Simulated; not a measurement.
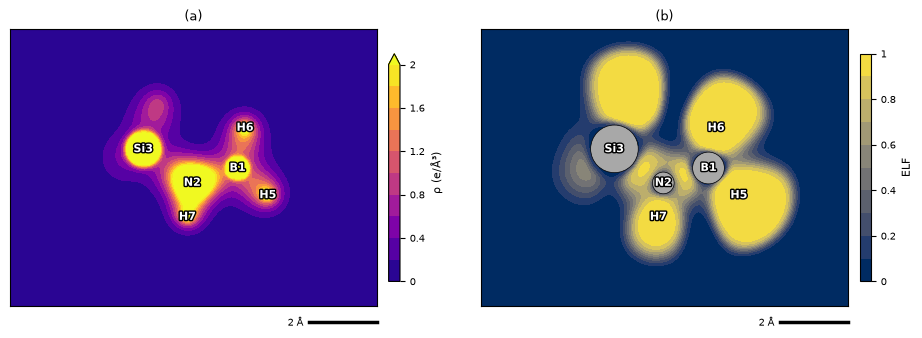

Figure 1: CH₈BNSi. (a) electron density; (b) ELF on the plane of atoms B1, N2 and Si3. Grey discs cover the atomic cores in the ELF map.

Geometry: PBE0-D4/def2-TZVP.

Computed with RKS PBE0-D4/def2-TZVPP.

```xyz
12

B     0.0402   -0.3572    2.1777
N     0.6466   -0.3979    0.9193
Si    0.3456    0.6807   -0.4251
C    -0.6250   -0.1564   -1.7785
H     0.3296   -1.1749    3.0049
H    -0.7654    0.5002    2.4063
H     1.3209   -1.1356    0.7666
H     1.6581    1.1265   -0.9701
H    -0.3932    1.8454    0.1188
H    -0.7840    0.5285   -2.6159
H    -0.0953   -1.0335   -2.1589
H    -1.6012   -0.4810   -1.4111
```

Q: Describe what can be read from this map.

A: Atoms in the plane: B, N, Si and H. B–N (1.40 Å): ρ at the midpoint is about 1.9 e/Å³; the ELF peaks at about 0.90 between the atoms; a short, strongly polar bond. Si–N (1.75 Å): ρ is about 1.1 e/Å³ halfway; the ELF peaks at about 0.95 between the atoms (a shared but strongly polarised pair). N–H (1.01 Å): the density is about 2.9 e/Å³ at the midpoint; the ELF climbs to about 1 towards the hydrogen, as it does in any bond to H; an ordinary covalent bond to hydrogen. B–H (1.20 Å): ρ is about 1.2 e/Å³ halfway; the ELF climbs to about 1 towards the hydrogen; an ordinary covalent bond to hydrogen.

The PBE0-D4/def2-TZVPP single point behind this (12 atoms in its input) took 5 s of wall time on 2 threads (processor not recorded). Command: `dft run in.yaml --threads 2 --pin off --events-out ev --progress --plain --max-ram 32768MiB --backend cpu`. The program was a development build.
